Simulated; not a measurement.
Consider ZrPbO3 (model cell, started as cubic perovskite with Zr in the octahedra), space group I4/mcm.

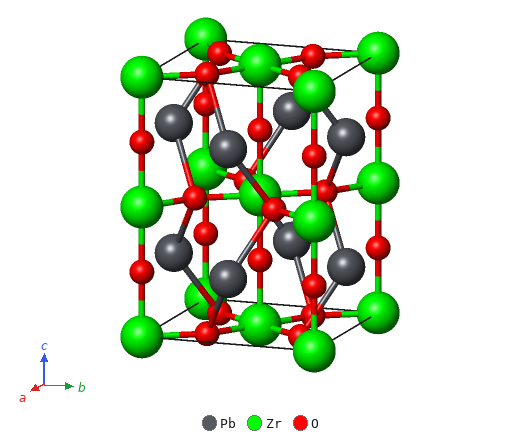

The structure (lead dark grey, zirconium green, oxygen red). Some periodic images of atoms are drawn too.

It takes space group I4/mcm (No. 140, tetragonal). Conventional cell: a = 5.774 Å, b = 5.774 Å, c = 8.359 Å, α = 90.00°, β = 90.00°, γ = 90.00°. Nearest to Pb lie 4 O at 2.62 Å. Nearest to Zr lie 6 O at 2.09 Å. Nearest to O lie 2 Zr at 2.09 Å and 2 Pb at 2.62 Å. Nearest to O lie 2 Zr at 2.09 Å. Farther neighbours and most contacts between anions are not listed.

```
Pb Zr O
1.0
    -2.88696    2.88696    4.17971
     2.88696   -2.88696    4.17971
     2.88696    2.88696   -4.17971
Pb Zr O
2 2 6
Direct
  0.75000 0.25000 0.50000
  0.25000 0.75000 0.50000
  0.00000 0.00000 0.00000
  0.50000 0.50000 0.00000
  0.69414 0.19414 0.88828
  0.30586 0.80586 0.11172
  0.75000 0.75000 0.00000
  0.25000 0.25000 0.00000
  0.19414 0.30586 0.50000
  0.80586 0.69414 0.50000
```

Computed with an electronic-structure code: DFT PBEsol, scalar-relativistic, plane waves, PAW; PAW set soft_1. Run with cutoff 420 eV, 8×8×8 k-mesh, fixed occupations, PAW set soft 1. Spin-orbit coupling is left out, which can matter for the heavy elements here. The PAW files were made for PBE and serve the other functionals too. The starting cell was built on a prototype and not taken from a measurement, so the phase need not exist.

Question: What does the calculation give for the high-frequency dielectric tensor?

With one main axis (tetragonal system), two principal values must be equal and the third, along that axis, is free. The principal values of the high-frequency dielectric tensor are 6.67, 6.67 and 6.91.

High-frequency dielectric tensor:

```
6.67 0.00 0.00
0.00 6.67 0.00
0.00 0.00 6.91
```

Run time: 6.4 min on 8 threads of Arm Neoverse V2, shared host (DFPT phonons, PBEsol, ZrPbO3, 10 atoms, k-mesh 8×8×8, cutoff 420 eV).

[Logs are printed without paths, hosts, clocks, repeated set-up lines and the standing remarks that a program may print on its own settings, such as how far it seeks lower states.]

[Hosts, paths, dates, database ids (printed as entryN), source tags and the programs' standing remarks are cut or masked in the printed files.]
